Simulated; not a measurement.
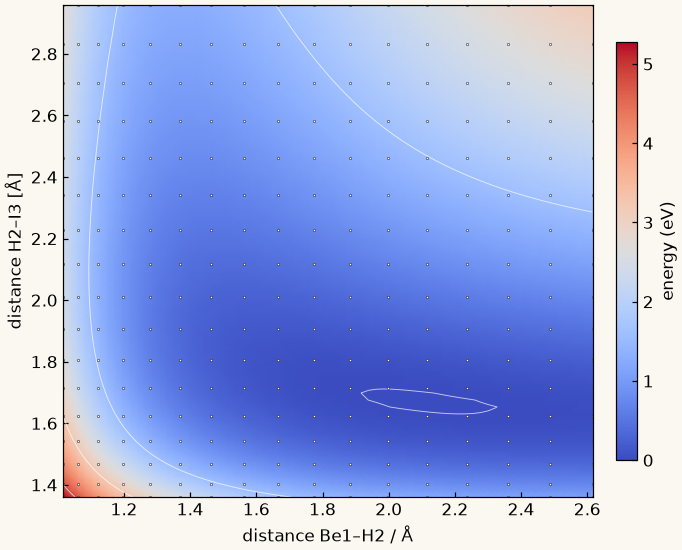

The system Be + HI. Coordinates scanned: (1) distance Be1–H2; (2) distance H2–I3. Nothing is relaxed (the angle Be1–H2–I3 is fixed at 180 degrees). The grid has 17 × 17 points. Points are written as (first, second). Energies are in eV, from the lowest grid point. The reference is spin-restricted, so regions where a bond is pulled apart into radicals lie too high. Method: RKS PBE0-D4/def2-SVPD.

In the figure: a smooth colour map with a few white contour lines, dots at the grid points. Between grid points the surface is interpolated.

The lowest grid point is at (1.999 Å, 1.713 Å). Some other grid points that lie below all their computed neighbours, which need not make them true minima: (2.237 Å, 1.624 Å) (0.0031 eV higher). The highest grid point, (1.016 Å, 1.360 Å), lies 5.28 eV above the lowest.

The level of theory is changed to RHF/def2-TZVPD; with it change the reference geometry, relaxed at the new level.

What does this change do to the map?

The minimum (interpolated where it lies between grid points) moves from (1.999 Å, 1.713 Å) to (2.616 Å, 1.624 Å). The span from the lowest to the highest grid point grows from 5.28 to 5.79 eV.

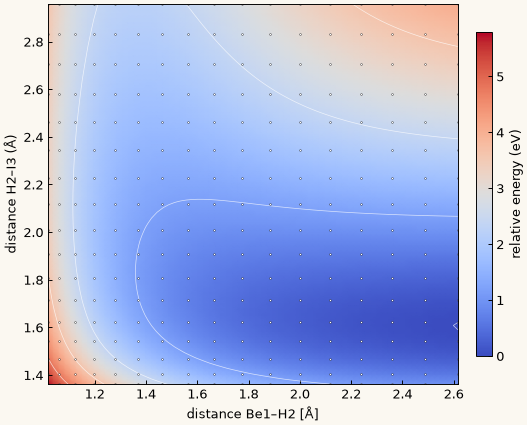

The map after the change, on a colour scale of its own. The picture shows a smooth colour map with a few white contour lines, dots at the grid points. Between grid points the surface is interpolated.

Cost: of two timed runs behind this (inputs of 3 atoms), the shorter needed 3.8 min of wall time and the longer 6 min, on one thread of Arm Neoverse V2 or Intel Xeon 6975P-C (Granite Rapids). Launch command: `dft run input.yaml --threads 1 --pin off --max-ram 2560MiB --backend cpu --events-out ev --progress --plain --runs-dir out`. The hosts were shared, so the times are rough. The program was a development build.
